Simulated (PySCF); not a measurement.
# Geometry relaxation of C$_{2}$H$_{5}$S

C$_{2}$H$_{5}$S, multiplicity 2, computed with PBE0-D3(BJ)/def2-SVP geometry optimisation, gas phase (PySCF 2.14.0).

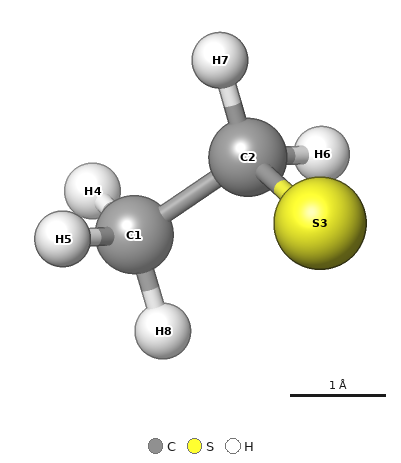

*The starting structure (ball-and-stick view, seen at a tilt; atoms are numbered from 1 in the order of the input).*

Input
```
{"job": {"xc": "PBE0", "basis": "def2-SVP", "d3": "d3bj", "grid": 1, "kind": "geom"}, "charge": 0, "multiplicity": 2}
C     -1.782863    -0.362038     0.709999
C     -1.259929     0.778832    -0.146255
S      0.343739     1.371880     0.420917
H     -2.757736    -0.679909     0.345905
H     -1.882743    -0.043779     1.745146
H     -1.131370     0.465727    -1.183997
H     -1.939674     1.632452    -0.117489
H     -1.102983    -1.210035     0.673342
```

The first line tells a small driver script what to run in PySCF; the rest is the geometry in Å.

Launched with:
```bash
OMP_NUM_THREADS=1 python <driver script> task.json out
```

Log
```
step   0  E = -476.95388671  max force = 0.017251
step   1  E = -476.95518353  max force = 0.003603
step   2  E = -476.95523433  max force = 0.000279
step   3  E = -476.95523551  max force = 0.000077
optimisation converged
```

Trajectory as extended XYZ (Å, eV, eV/Å), 4 frames, from step=0 to step=3
```
8
Properties=species:S:1:pos:R:3:forces:R:3 step=0 energy=-12978.57632
C    -1.7829   -0.3620    0.7100   -0.0089   0.3794  -0.4149
C    -1.2599    0.7788   -0.1463    0.4612  -0.4890   0.8871
S     0.3437    1.3719    0.4209    0.0888   0.1833  -0.1411
H    -2.7577   -0.6799    0.3459   -0.4615  -0.2304  -0.0910
H    -1.8827   -0.0438    1.7451   -0.0470   0.0665   0.4086
H    -1.1314    0.4657   -1.1840   -0.0445   0.0738  -0.4646
H    -1.9397    1.6324   -0.1175   -0.2289   0.3577  -0.2126
H    -1.1030   -1.2100    0.6733    0.2408  -0.3414   0.0285
8
Properties=species:S:1:pos:R:3:forces:R:3 step=1 energy=-12978.61161
C    -1.7876   -0.3673    0.7154    0.0404  -0.0826   0.1186
C    -1.2405    0.7697   -0.1202   -0.0113   0.1576  -0.1852
S     0.3670    1.4161    0.3620   -0.0483  -0.0605   0.0282
H    -2.7739   -0.6925    0.3445    0.0278   0.0239  -0.0051
H    -1.8996   -0.0615    1.7670   -0.0047  -0.0221  -0.0179
H    -1.1439    0.4816   -1.1863   -0.0295   0.0443   0.0803
H    -1.9282    1.6390   -0.1252    0.0502  -0.0737  -0.0287
H    -1.1089   -1.2338    0.6908   -0.0246   0.0132   0.0099
8
Properties=species:S:1:pos:R:3:forces:R:3 step=2 energy=-12978.61300
C    -1.7880   -0.3666    0.7152   -0.0079  -0.0059   0.0013
C    -1.2398    0.7730   -0.1232   -0.0109   0.0008  -0.0137
S     0.3682    1.3991    0.3743    0.0022   0.0028  -0.0010
H    -2.7737   -0.6895    0.3417    0.0109   0.0042   0.0039
H    -1.9016   -0.0621    1.7663   -0.0004  -0.0020  -0.0076
H    -1.1460    0.4888   -1.1881    0.0014   0.0027   0.0144
H    -1.9237    1.6423   -0.1294    0.0103  -0.0090   0.0034
H    -1.1108   -1.2335    0.6909   -0.0056   0.0064  -0.0008
8
Properties=species:S:1:pos:R:3:forces:R:3 step=3 energy=-12978.61303
C    -1.7900   -0.3663    0.7141    0.0027   0.0026  -0.0012
C    -1.2382    0.7729   -0.1225   -0.0013  -0.0040   0.0039
S     0.3708    1.3954    0.3772    0.0000  -0.0004  -0.0001
H    -2.7755   -0.6866    0.3389   -0.0010   0.0007  -0.0009
H    -1.9047   -0.0625    1.7651   -0.0008  -0.0002   0.0005
H    -1.1434    0.4894   -1.1869    0.0009   0.0004  -0.0020
H    -1.9196    1.6435   -0.1280    0.0001   0.0020  -0.0001
H    -1.1147   -1.2343    0.6900   -0.0007  -0.0010  -0.0001
```

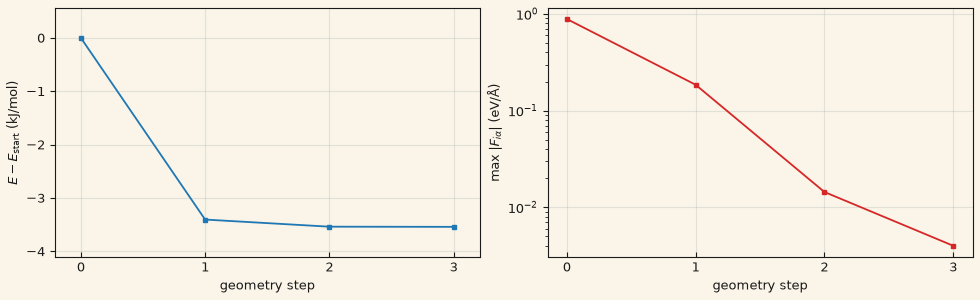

*Progress of the relaxation, step by step (steps are counted from 0).*

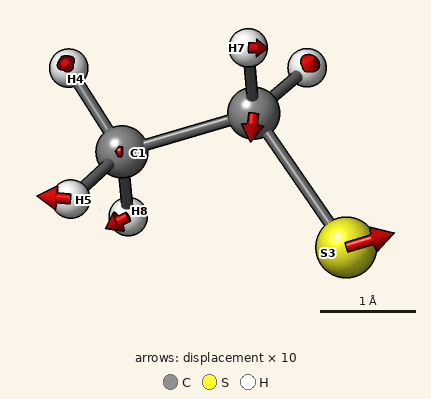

*The starting structure with the displacements as red arrows, magnified 10 times (ball-and-stick view, seen at a tilt). The two geometries are laid on each other by the best rigid fit.*

The energy falls by 3.54 kJ/mol in 3 geometry steps. Largest force component: 0.89 eV/Å at the start, 0.004 eV/Å at the end. The largest move after the best rigid fit is that of S3, 0.054 Å. By element the largest moves are S 0.054 Å, H 0.037 Å, C 0.032 Å. Among the contacts that change: C2–H6 1.092 → 1.106 Å, C1–H4 1.088 → 1.102 Å, C2–S3 1.801 → 1.796 Å. Among the angles that change: H6–C2–H7 108.8° → 104.5°, C1–C2–S3 112.1° → 115.6°. (Atoms are counted from 1 in the order of the input.)

Results in brief

| quantity | value |
| --- | --- |
| outcome | converged |
| total energy | −476.955236 hartree |
| ⟨S²⟩ | 0.753 |
| dipole moment | 1.68 D |
| point group | Cs |
| hardware | 1 CPU thread, shared host |
| wall time | 6.5 s |
| peak memory | 0.57 GiB |
